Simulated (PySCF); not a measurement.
**C₆H₆OSi (SMILES C#C[C@H]1C(=C)[SiH2]C1=O): density, localisation and related maps**

```tsv
atom	x (Å)	y (Å)	z (Å)
C	2.6642	0.8857	-0.1015
C	1.6960	0.4140	0.4223
C	0.5065	-0.1793	0.9774
C	-0.7976	0.3863	0.4207
C	-1.1725	1.6530	0.4327
Si	-1.4572	-1.2642	-0.2456
C	0.2859	-1.6390	0.5231
O	1.0207	-2.5764	0.6522
H	3.5223	1.3067	-0.5327
H	0.5512	-0.1290	2.0712
H	-0.5596	2.4302	0.8654
H	-2.1093	1.9699	0.0047
H	-1.5641	-1.3983	-1.6937
H	-2.5873	-1.8600	0.4617
```

Geometry: GFN2-xTB.

Method: PBE0/pcSseg-1, SCF density, gas phase, non-relativistic in PySCF 2.14.0.

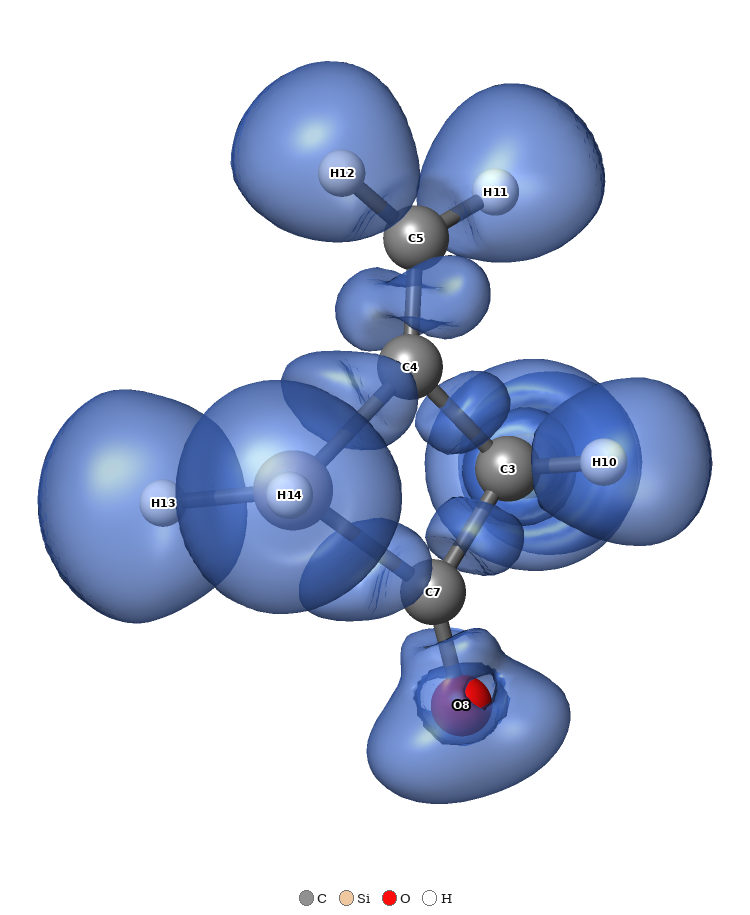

Figure 1. Isosurface of the ELF at 0.75 (blue), seen at an oblique angle. Core shells and regions of very low density are left out.

Q: Describe the localisation domains.

A: At this value the surface marks out five regions between bonded C–C atoms (shared pairs), two regions between bonded C–Si atoms (shared pairs), six regions around hydrogen nuclei and one region on O in which the atom's valence shell and bonds are merged.


C–C (1.20 Å): the ELF peaks at about 0.85 between the atoms (a multiple bond). C–O (1.20 Å): the ELF peaks at about 0.85 between the atoms; a multiple bond.

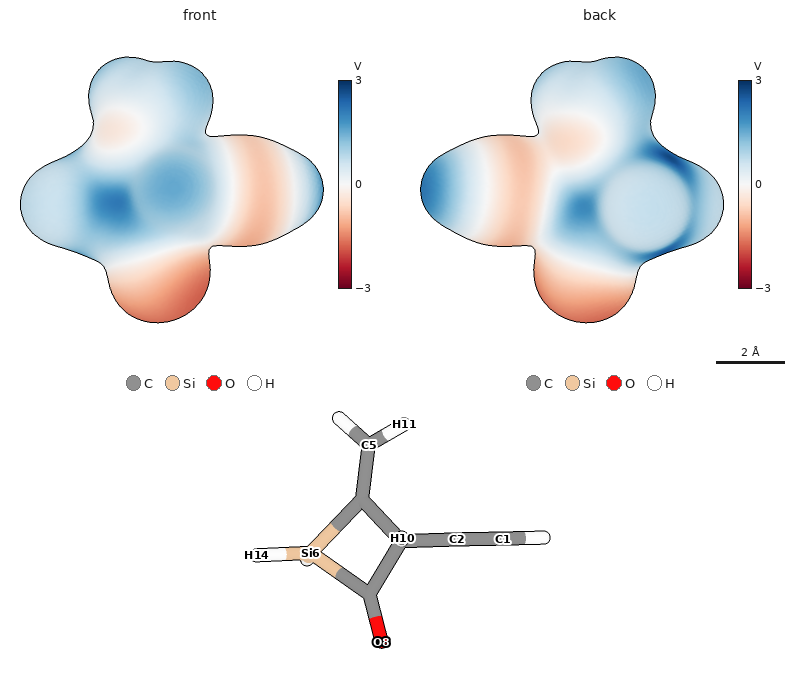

Figure 2. The electrostatic potential painted on the density surface at 0.004 e/bohr³, seen from the front and from behind; red is negative and blue positive. The bare structure is drawn below in the same view.

Q: Describe the electrostatic potential map.

A: The most negative region (about −1.7 V) lies over O8, the most positive (about +2.5 V) over Si6. O8 is a likely acceptor of a hydrogen bond.

Q: What dipole moment does the calculation give?

A: Its dipole moment is 2.96 D.

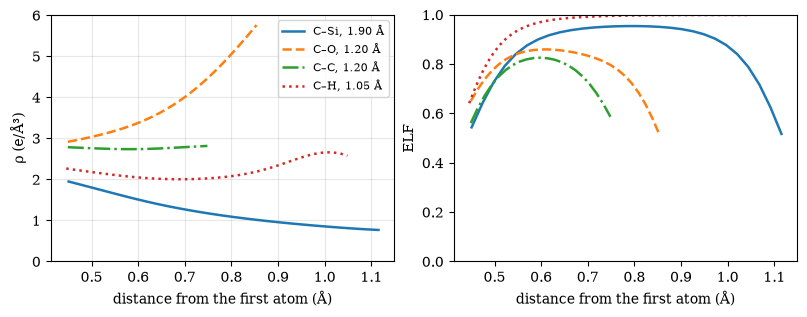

Figure 3. Electron density and electron localisation function along straight lines between neighbouring atoms. The curves leave out the atomic cores.

Q: What can be read from the curves?

A: C–Si (1.90 Å): ρ at the midpoint is about 0.9 e/Å³; the ELF peaks at about 0.95 between the atoms; a shared electron pair.
C–O (1.20 Å): ρ at the midpoint is about 3.4 e/Å³; the ELF peaks at about 0.85 between the atoms (a short, multiple covalent bond).
C–C (1.20 Å): ρ is about 2.7 e/Å³ halfway; the ELF peaks at about 0.85 between the atoms (a short, multiple covalent bond).
C–H (1.05 Å): ρ is about 2.1 e/Å³ halfway; the ELF climbs to about 1 towards the hydrogen, as it does in any bond to H (a covalent bond by its length).

Run time: the PBE0/pcSseg-1 NMR shielding run behind this (14 atoms in its input) took 35 s (wall time) on one thread of Arm Neoverse V1, with a peak memory of 0.86 GiB. The host was shared with other jobs.
